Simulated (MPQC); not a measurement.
# [C2H4]+ (SMILES [CH2][CH2+]): ROB88 exchange only/DZP + Diffuse (Dunning)

Aim: the vertical ionisation energy of [C2H4]+ at ROB88 exchange only/DZP + Diffuse (Dunning), from 2 runs. 

The calculation is run with MPQC 2.3.1.

2 further runs of the same task are left out: 2 set aside as unsound or not needed.

**1. The structure to begin with**

The species is [C2H4]+ (6 atoms), meant as a doublet with charge +1. As SMILES, `[CH2][CH2+]`. The shape is that of a GFN2-xTB optimisation. This is one conformer, not always the lowest.

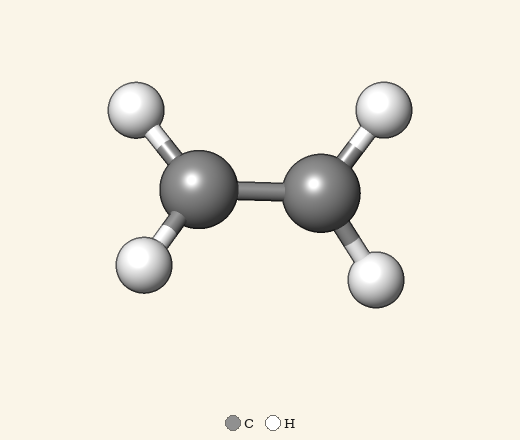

The structure, seen from a chosen angle (carbon grey, hydrogen white).

**2. The energy at ROB88 exchange only/DZP + Diffuse (Dunning)**

Input file input.in:

```
% C2H4
molecule<Molecule>: (
   symmetry = auto
   unit = angstrom
   { atoms geometry } = {
      C  [ -0.161720 -0.630520 -0.058830 ]
      C  [ 0.161070 0.630500 0.058990 ]
      H  [ -1.053630 -1.096470 0.377870 ]
      H  [ 0.421130 -1.380370 -0.609050 ]
      H  [ 0.716390 1.210870 -0.688350 ]
      H  [ -0.083230 1.265990 0.919370 ]
   }
)
basis<GaussianBasisSet>: (
   name = "DZP + Diffuse (Dunning)"
   molecule = $:molecule
   puream = yes
)
mpqc: (
   checkpoint = no
   savestate = no
   restart = no
   do_energy = yes
   do_gradient = no
   optimize = no
   mole<HSOSKS>: (
      molecule = $:molecule
      basis = $:basis
      total_charge = 1
      multiplicity = 2
      memory = 1000000000
      print_evals = yes
      print_npa = yes
      maxiter = 80
      functional<StdDenFunctional>: ( name = "HFB" )
      integrator<RadialAngularIntegrator>: ( grid = medium )
      guess_wavefunction<HSOSHF>: (
         molecule = $:molecule
         total_charge = 1
         multiplicity = 2
         memory = 1000000000
         value_accuracy = 1e-3
         basis<GaussianBasisSet>: (
            name = "MINI (Huzinaga)"
            molecule = $:molecule
         )
      )
   )
)
```

Command:

```bash
$ mpqc input.in > input.out
```

The log of the run, shortened:

```text
MPQC: Massively Parallel Quantum Chemistry
[...]
      HSOSSCF::init: total charge = 1
[...]
      iter     1 energy =  -76.7688113905 delta = 3.78277e-01
[...]
  Integrated electron density error = 0.000019768292
  iter     1 energy =  -77.3344650829 delta = 5.62664e-02
  Integrated electron density error = 0.000024520811
  iter     2 energy =  -77.6827410515 delta = 2.76163e-02
[...]
  Integrated electron density error = 0.000008244049
  iter     9 energy =  -77.7054279687 delta = 1.63720e-05
  Integrated electron density error = 0.000008252316
  iter    10 energy =  -77.7054280492 delta = 8.05557e-06
  Integrated electron density error = 0.000008256749
  iter    11 energy =  -77.7054280685 delta = 4.05616e-06
  Integrated electron density error = 0.000008258756
  iter    12 energy =  -77.7054280728 delta = 1.64766e-06
[...]
  LUMO is     9   A =  -0.310393
  total scf energy =  -77.7054280728
Value of the MolecularEnergy:  -77.7054280728
[...]
        symmetry = c1
[...]
        nbasis = 60
[...]
```

Wall time 35 s (1 thread of Intel Xeon at 2.50GHz (Skylake/Cascade Lake), shared host); peak memory 0.3 GiB.

**3. Singlet [C2H4]2+**

Input file mol.in:

```
% emacs should use -*- KeyVal -*- mode
molecule<Molecule>: (
  symmetry = auto
  unit = angstrom
  { atoms geometry } = {
    C  [ -0.161720 -0.630520 -0.058830 ]
    C  [ 0.161070 0.630500 0.058990 ]
    H  [ -1.053630 -1.096470 0.377870 ]
    H  [ 0.421130 -1.380370 -0.609050 ]
    H  [ 0.716390 1.210870 -0.688350 ]
    H  [ -0.083230 1.265990 0.919370 ]
  }
)
basis<GaussianBasisSet>: (
  name = "DZP + Diffuse (Dunning)"
  molecule = $:molecule
  puream = yes
)
mpqc: (
  checkpoint = no
  savestate = no
  restart = no
  do_energy = yes
  do_gradient = no
  optimize = no
  mole<CLKS>: (
    molecule = $:molecule
    basis = $:basis
    total_charge = 2
    memory = 1000000000
    print_evals = yes
    print_npa = yes
    maxiter = 80
    functional<StdDenFunctional>: ( name = "HFB" )
    integrator<RadialAngularIntegrator>: ( grid = medium )
    guess_wavefunction<CLHF>: (
      molecule = $:molecule
      total_charge = 2
      memory = 1000000000
      value_accuracy = 1e-3
      basis<GaussianBasisSet>: (
        name = "MINI (Huzinaga)"
        molecule = $:molecule
      )
    )
  )
)
```

Command:

```bash
$ mpqc mol.in > mol.out
```

The log of the run, shortened:

```text
MPQC: Massively Parallel Quantum Chemistry
[...]
      CLSCF::init: total charge = 2
[...]
      nbasis = 14
[...]
      iter     1 energy =  -75.9239598681 delta = 3.64241e-01
[...]
  Integrated electron density error = 0.000018180515
  iter     1 energy =  -76.5496549218 delta = 5.83605e-02
  Integrated electron density error = 0.000008825534
  iter     2 energy =  -76.9790031234 delta = 3.48300e-02
[...]
  Integrated electron density error = -0.000001179738
  iter     6 energy =  -77.0278584133 delta = 7.09007e-04
  Integrated electron density error = -0.000001190016
  iter     7 energy =  -77.0278588781 delta = 2.72300e-05
  Integrated electron density error = -0.000001189208
  iter     8 energy =  -77.0278589005 delta = 8.90049e-06
  Integrated electron density error = -0.000001189808
  iter     9 energy =  -77.0278589153 delta = 4.20604e-06
[...]
  LUMO is     8   A =  -0.829192
  total scf energy =  -77.0278589153
Value of the MolecularEnergy:  -77.0278589153
[...]
        symmetry = c1
[...]
```

Wall time 20 s (1 thread of Intel Xeon at 2.50GHz (Skylake/Cascade Lake), shared host); peak memory 0.26 GiB.

**4. Summary of results**

At ROB88 exchange only/DZP + Diffuse (Dunning):

| quantity | value |
| --- | --- |
| doublet [C2H4]+: total energy | -77.70543 Eh |
| singlet [C2H4]2+: total energy | -77.02786 Eh |
| singlet [C2H4]2+: HOMO energy | -25.01 eV |
| singlet [C2H4]2+: LUMO energy | -22.56 eV |
| singlet [C2H4]2+: HOMO–LUMO gap | 2.45 eV |
| vertical ionisation energy (to the singlet dication) | 18.438 eV |

**Reading.** Removing an electron at fixed nuclei costs 18.44 eV (425 kcal/mol). Only the singlet of the ionised species was computed; a triplet could lie lower.
